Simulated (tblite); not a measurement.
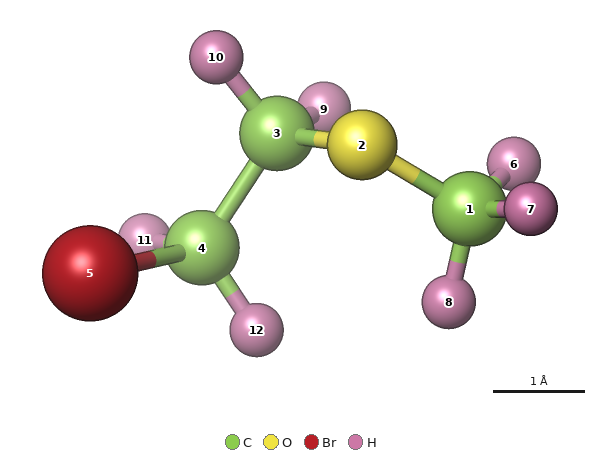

Figure 1. The starting structure (ball-and-stick view, seen at a tilt; atoms are numbered from 1 in the order of the input).

## Run report: C3H7BrO, geometry relaxation

C3H7BrO, SMILES COCCBr, computed with GFN2-xTB geometry optimisation, gas phase (tblite 0.8.0).

Input:
```
{"job": {"xc": "GFN2-xTB", "basis": "xTB", "kind": "relax"}, "charge": 0, "multiplicity": 1}
C      1.683400    -0.378400     0.026000
O      0.673700     0.094500     0.916800
C     -0.389300     0.772000     0.286600
C     -1.409300    -0.159700    -0.362500
Br    -2.421000    -1.122100     1.024000
H      2.097800     0.457600    -0.540300
H      2.472600    -0.838800     0.608500
H      1.275000    -1.120300    -0.652900
H      0.011000     1.458700    -0.469000
H     -0.889600     1.392000     1.050600
H     -2.151900     0.383900    -0.939600
H     -0.951300    -0.940100    -0.974000
```

The first line tells a small driver script what to run in tblite; the rest is the geometry in Å.

Machine: 1 CPU thread, shared host.

Launch command:
```bash
OMP_NUM_THREADS=1 python <driver script> task.json out
```

Output:
```
step      E/eV     max force
  0    -493.20923    0.707
  1    -493.22102    0.281
  2    -493.22829    0.284
  3    -493.23300    0.246
  4    -493.23693    0.156
  5    -493.23902    0.114
  6    -493.24020    0.075
  7    -493.24077    0.050
  8    -493.24107    0.041
  9    -493.24125    0.032
 10    -493.24125    0.032
 11    -493.24133    0.029
 12    -493.24157    0.042
 13    -493.24167    0.044
 14    -493.24190    0.033
 15    -493.24209    0.037
 16    -493.24228    0.033
 17    -493.24240    0.028
 18    -493.24250    0.029
 19    -493.24261    0.033
 20    -493.24275    0.038
 21    -493.24289    0.029
 22    -493.24300    0.026
 23    -493.24310    0.031
 24    -493.24322    0.036
 25    -493.24342    0.039
 26    -493.24373    0.061
 27    -493.24409    0.062
 28    -493.24441    0.045
 29    -493.24465    0.046
 30    -493.24488    0.050
 31    -493.24515    0.066
 32    -493.24544    0.058
 33    -493.24568    0.041
 34    -493.24587    0.049
 35    -493.24611    0.050
 36    -493.24641    0.068
 37    -493.24674    0.063
 38    -493.24700    0.045
 39    -493.24718    0.038
 40    -493.24730    0.025
 41    -493.24740    0.027
 42    -493.24748    0.024
 43    -493.24757    0.026
 44    -493.24768    0.028
 45    -493.24783    0.041
 46    -493.24802    0.042
 47    -493.24830    0.057
 48    -493.24875    0.064
 49    -493.24928    0.057
 50    -493.24974    0.051
 51    -493.25005    0.036
 52    -493.25022    0.036
 53    -493.25035    0.031
 54    -493.25047    0.045
 55    -493.25060    0.025
 56    -493.25067    0.016
 57    -493.25071    0.018
 58    -493.25076    0.019
 59    -493.25082    0.020
 60    -493.25088    0.022
 61    -493.25092    0.017
 62    -493.25095    0.011
 63    -493.25098    0.013
 64    -493.25100    0.011
 65    -493.25102    0.012
 66    -493.25103    0.009
 67    -493.25105    0.011
 68    -493.25107    0.012
 69    -493.25110    0.017
 70    -493.25113    0.018
 71    -493.25115    0.014
 72    -493.25118    0.014
 73    -493.25121    0.017
 74    -493.25128    0.033
 75    -493.25138    0.042
 76    -493.25148    0.032
 77    -493.25156    0.027
 78    -493.25163    0.023
 79    -493.25169    0.028
 80    -493.25175    0.026
 81    -493.25177    0.011
 82    -493.25178    0.010
 83    -493.25179    0.007
 84    -493.25179    0.005
 85    -493.25179    0.004
```

Trajectory as extended XYZ (Å, eV, eV/Å), 12 frames, from step=0 to step=85:
```
12
Properties=species:S:1:pos:R:3:forces:R:3 step=0 energy=-493.20923
C     1.6834   -0.3784    0.0260   -0.5430   0.3390   0.2990
O     0.6737    0.0945    0.9168    0.2100  -0.0540  -0.1270
C    -0.3893    0.7720    0.2866    0.1160  -0.0320   0.1110
C    -1.4093   -0.1597   -0.3625   -0.0940  -0.2210   0.2460
Br   -2.4210   -1.1221    1.0240    0.0810   0.0540  -0.1170
H     2.0978    0.4576   -0.5403    0.0560   0.0630  -0.1330
H     2.4726   -0.8388    0.6085   -0.0660   0.0250   0.2580
H     1.2750   -1.1203   -0.6529   -0.0140  -0.1760  -0.2540
H     0.0110    1.4587   -0.4690   -0.0080   0.0470  -0.2310
H    -0.8896    1.3920    1.0506    0.2080  -0.3080  -0.0560
H    -2.1519    0.3839   -0.9396    0.0400   0.0880  -0.0410
H    -0.9513   -0.9401   -0.9740    0.0140   0.1730   0.0460
12
Properties=species:S:1:pos:R:3:forces:R:3 step=7 energy=-493.24077
C     1.6661   -0.3712    0.0260   -0.0130   0.0170   0.0230
O     0.6784    0.0999    0.9085    0.0030  -0.0130  -0.0100
C    -0.3823    0.7670    0.2825   -0.0080   0.0100   0.0270
C    -1.4115   -0.1640   -0.3484   -0.0300  -0.0290   0.0060
Br   -2.4170   -1.1243    1.0195    0.0110  -0.0100  -0.0170
H     2.0942    0.4563   -0.5516    0.0370   0.0110  -0.0310
H     2.4374   -0.8217    0.6438    0.0320  -0.0190   0.0300
H     1.2800   -1.1232   -0.6693    0.0070  -0.0400  -0.0130
H    -0.0004    1.4467   -0.4967   -0.0310   0.0090  -0.0150
H    -0.8622    1.3611    1.0648    0.0030   0.0420   0.0160
H    -2.1375    0.3961   -0.9333   -0.0250   0.0310   0.0010
H    -0.9440   -0.9234   -0.9718    0.0130  -0.0100  -0.0170
12
Properties=species:S:1:pos:R:3:forces:R:3 step=15 energy=-493.24209
C     1.6688   -0.3725    0.0273    0.0290  -0.0170  -0.0160
O     0.6783    0.1010    0.9050    0.0030   0.0080  -0.0060
C    -0.3853    0.7684    0.2834   -0.0070   0.0170  -0.0060
C    -1.4168   -0.1625   -0.3463    0.0030   0.0020  -0.0170
Br   -2.4156   -1.1340    1.0141   -0.0050  -0.0170   0.0140
H     2.1039    0.4493   -0.5550   -0.0080   0.0080  -0.0060
H     2.4403   -0.8210    0.6486   -0.0020   0.0040   0.0330
H     1.2898   -1.1318   -0.6657   -0.0120  -0.0070   0.0030
H    -0.0133    1.4489   -0.4994    0.0180  -0.0020  -0.0220
H    -0.8589    1.3689    1.0651   -0.0080  -0.0030   0.0280
H    -2.1440    0.4006   -0.9283   -0.0140   0.0130   0.0150
H    -0.9461   -0.9162   -0.9748    0.0040  -0.0050  -0.0200
12
Properties=species:S:1:pos:R:3:forces:R:3 step=23 energy=-493.24310
C     1.6734   -0.3755    0.0289    0.0070  -0.0080   0.0000
O     0.6806    0.1080    0.8986   -0.0070  -0.0120   0.0120
C    -0.3860    0.7712    0.2785   -0.0040   0.0030   0.0070
C    -1.4213   -0.1587   -0.3473    0.0060   0.0020  -0.0150
Br   -2.4068   -1.1510    1.0092    0.0190  -0.0080   0.0170
H     2.1107    0.4390   -0.5624   -0.0090   0.0000   0.0010
H     2.4384   -0.8134    0.6660    0.0160  -0.0020  -0.0080
H     1.2980   -1.1448   -0.6552   -0.0100  -0.0030   0.0110
H    -0.0180    1.4507   -0.5080    0.0020  -0.0010   0.0070
H    -0.8549    1.3666    1.0671   -0.0170   0.0250  -0.0050
H    -2.1587    0.4096   -0.9113    0.0020   0.0090  -0.0030
H    -0.9541   -0.9024   -0.9901   -0.0060  -0.0050  -0.0230
12
Properties=species:S:1:pos:R:3:forces:R:3 step=30 energy=-493.24488
C     1.6739   -0.3832    0.0403   -0.0260   0.0040   0.0080
O     0.6773    0.1126    0.9013   -0.0030   0.0020  -0.0270
C    -0.3855    0.7730    0.2709    0.0140   0.0110  -0.0040
C    -1.4252   -0.1526   -0.3575    0.0300   0.0400   0.0010
Br   -2.3532   -1.1838    1.0094    0.0010  -0.0260  -0.0080
H     2.1033    0.4194   -0.5738   -0.0290  -0.0090   0.0180
H     2.4459   -0.7970    0.6859   -0.0100  -0.0040  -0.0190
H     1.2993   -1.1722   -0.6215    0.0090  -0.0030   0.0120
H    -0.0126    1.4518   -0.5143    0.0040  -0.0110   0.0030
H    -0.8611    1.3725    1.0543    0.0100  -0.0070  -0.0190
H    -2.1812    0.4322   -0.8791   -0.0150  -0.0160   0.0030
H    -0.9795   -0.8734   -1.0420    0.0160   0.0200   0.0310
12
Properties=species:S:1:pos:R:3:forces:R:3 step=38 energy=-493.24700
C     1.6616   -0.3951    0.0533   -0.0090  -0.0080   0.0030
O     0.6652    0.1136    0.9056    0.0070   0.0340  -0.0280
C    -0.3822    0.7852    0.2624   -0.0190  -0.0020  -0.0010
C    -1.4244   -0.1359   -0.3659   -0.0070  -0.0190   0.0260
Br   -2.2807   -1.2388    0.9950    0.0100  -0.0020  -0.0070
H     2.0726    0.3964   -0.5863   -0.0030  -0.0190   0.0020
H     2.4447   -0.7812    0.7018    0.0080   0.0060   0.0120
H     1.2961   -1.2110   -0.5797   -0.0200   0.0010  -0.0130
H     0.0043    1.4524   -0.5268   -0.0020  -0.0080   0.0230
H    -0.8579    1.3947    1.0369    0.0060   0.0030   0.0020
H    -2.2157    0.4444   -0.8386    0.0340  -0.0130  -0.0150
H    -0.9824   -0.8255   -1.0838   -0.0050   0.0280  -0.0030
12
Properties=species:S:1:pos:R:3:forces:R:3 step=46 energy=-493.24802
C     1.6506   -0.4040    0.0593    0.0000   0.0080   0.0090
O     0.6659    0.1292    0.9098   -0.0070   0.0280  -0.0290
C    -0.3813    0.7958    0.2627   -0.0290  -0.0050  -0.0180
C    -1.4189   -0.1291   -0.3667   -0.0170  -0.0300  -0.0080
Br   -2.2330   -1.2782    0.9830    0.0150   0.0260  -0.0300
H     2.0585    0.3697   -0.6029    0.0000   0.0030  -0.0080
H     2.4380   -0.7715    0.7128    0.0180  -0.0330  -0.0080
H     1.2763   -1.2321   -0.5530   -0.0090  -0.0030   0.0240
H     0.0057    1.4566   -0.5316   -0.0020   0.0180   0.0320
H    -0.8581    1.4088    1.0339    0.0050  -0.0070  -0.0070
H    -2.2234    0.4457   -0.8230    0.0010   0.0090   0.0310
H    -0.9791   -0.7916   -1.1104    0.0250  -0.0150   0.0130
12
Properties=species:S:1:pos:R:3:forces:R:3 step=54 energy=-493.25047
C     1.6223   -0.4219    0.0726   -0.0060  -0.0030   0.0060
O     0.6786    0.1900    0.9170   -0.0160  -0.0050  -0.0010
C    -0.3806    0.8257    0.2610   -0.0070   0.0160  -0.0010
C    -1.3940   -0.1194   -0.3781   -0.0030  -0.0090   0.0120
Br   -2.1162   -1.3612    0.9417    0.0150   0.0350  -0.0240
H     2.0264    0.2956   -0.6519    0.0000   0.0040  -0.0130
H     2.4211   -0.7727    0.7211    0.0230  -0.0050   0.0100
H     1.2040   -1.2778   -0.4668    0.0030  -0.0190  -0.0080
H    -0.0054    1.4978   -0.5295    0.0050   0.0160   0.0000
H    -0.8741    1.4274    1.0295   -0.0060  -0.0050   0.0150
H    -2.2343    0.4441   -0.7806    0.0000  -0.0230   0.0010
H    -0.9466   -0.7283   -1.1622   -0.0080  -0.0020   0.0040
12
Properties=species:S:1:pos:R:3:forces:R:3 step=61 energy=-493.25092
C     1.6174   -0.4273    0.0751    0.0030  -0.0010  -0.0050
O     0.6766    0.1950    0.9162    0.0060  -0.0140  -0.0070
C    -0.3817    0.8330    0.2600    0.0060  -0.0050   0.0010
C    -1.3904   -0.1150   -0.3825   -0.0080  -0.0080   0.0090
Br   -2.0914   -1.3665    0.9360   -0.0010  -0.0020   0.0030
H     2.0176    0.2805   -0.6615   -0.0060   0.0030  -0.0020
H     2.4212   -0.7684    0.7240   -0.0010   0.0070   0.0030
H     1.1999   -1.2920   -0.4520   -0.0040  -0.0010   0.0090
H    -0.0051    1.5105   -0.5251   -0.0040   0.0090  -0.0020
H    -0.8779    1.4278    1.0326   -0.0010  -0.0040  -0.0040
H    -2.2406    0.4387   -0.7762    0.0040   0.0110  -0.0090
H    -0.9443   -0.7169   -1.1728    0.0080   0.0050   0.0040
12
Properties=species:S:1:pos:R:3:forces:R:3 step=69 energy=-493.25110
C     1.6176   -0.4277    0.0722   -0.0040   0.0020  -0.0010
O     0.6765    0.1921    0.9150    0.0130   0.0010  -0.0030
C    -0.3824    0.8322    0.2620    0.0040  -0.0010   0.0070
C    -1.3890   -0.1152   -0.3828   -0.0080  -0.0130   0.0070
Br   -2.0997   -1.3582    0.9392   -0.0060   0.0020  -0.0100
H     2.0140    0.2811   -0.6657   -0.0080  -0.0060   0.0020
H     2.4231   -0.7651    0.7211   -0.0010   0.0040  -0.0070
H     1.2005   -1.2944   -0.4524    0.0070   0.0030   0.0070
H    -0.0092    1.5154   -0.5200    0.0090   0.0000  -0.0020
H    -0.8789    1.4220    1.0378   -0.0050   0.0040   0.0030
H    -2.2343    0.4389   -0.7864   -0.0020   0.0020  -0.0020
H    -0.9369   -0.7218   -1.1659   -0.0010   0.0010  -0.0020
12
Properties=species:S:1:pos:R:3:forces:R:3 step=77 energy=-493.25156
C     1.6144   -0.4306    0.0705   -0.0040  -0.0070   0.0050
O     0.6811    0.1935    0.9190   -0.0050  -0.0030   0.0000
C    -0.3816    0.8325    0.2712    0.0000   0.0010  -0.0060
C    -1.3835   -0.1125   -0.3848    0.0010   0.0030  -0.0110
Br   -2.1129   -1.3578    0.9236   -0.0030  -0.0040  -0.0020
H     1.9778    0.2647   -0.6969    0.0040  -0.0110   0.0190
H     2.4402   -0.7369    0.7093    0.0130   0.0210  -0.0100
H     1.2046   -1.3209   -0.4192   -0.0160   0.0070   0.0000
H    -0.0080    1.5223   -0.5049   -0.0050   0.0050  -0.0060
H    -0.8848    1.4151    1.0484    0.0210  -0.0030   0.0110
H    -2.2225    0.4455   -0.7964   -0.0040   0.0010   0.0020
H    -0.9237   -0.7157   -1.1658   -0.0010  -0.0110  -0.0020
12
Properties=species:S:1:pos:R:3:forces:R:3 step=85 energy=-493.25179
C     1.6115   -0.4342    0.0721    0.0000   0.0000   0.0020
O     0.6829    0.1967    0.9207   -0.0010   0.0000   0.0000
C    -0.3809    0.8342    0.2737    0.0000   0.0000   0.0000
C    -1.3806   -0.1096   -0.3878    0.0010   0.0010  -0.0010
Br   -2.1105   -1.3645    0.9118    0.0000   0.0000   0.0000
H     1.9599    0.2502   -0.7111    0.0000   0.0010  -0.0010
H     2.4500   -0.7192    0.7040    0.0030  -0.0010   0.0010
H     1.2014   -1.3357   -0.3959   -0.0020  -0.0020  -0.0010
H    -0.0092    1.5283   -0.5000   -0.0030  -0.0010  -0.0020
H    -0.8831    1.4126    1.0546    0.0010   0.0000   0.0020
H    -2.2206    0.4492   -0.7967    0.0010   0.0000   0.0000
H    -0.9194   -0.7087   -1.1714    0.0000   0.0000  -0.0010
```

Summary:

| quantity | value |
| --- | --- |
| outcome | converged |
| total energy | −493.2518 eV |
| peak memory | 0.18 GiB |

The GFN2-xTB geometry optimisation behind this (12 atoms in its input) took 0.35 s on one thread of Arm Neoverse V1. The machine was shared with other jobs.
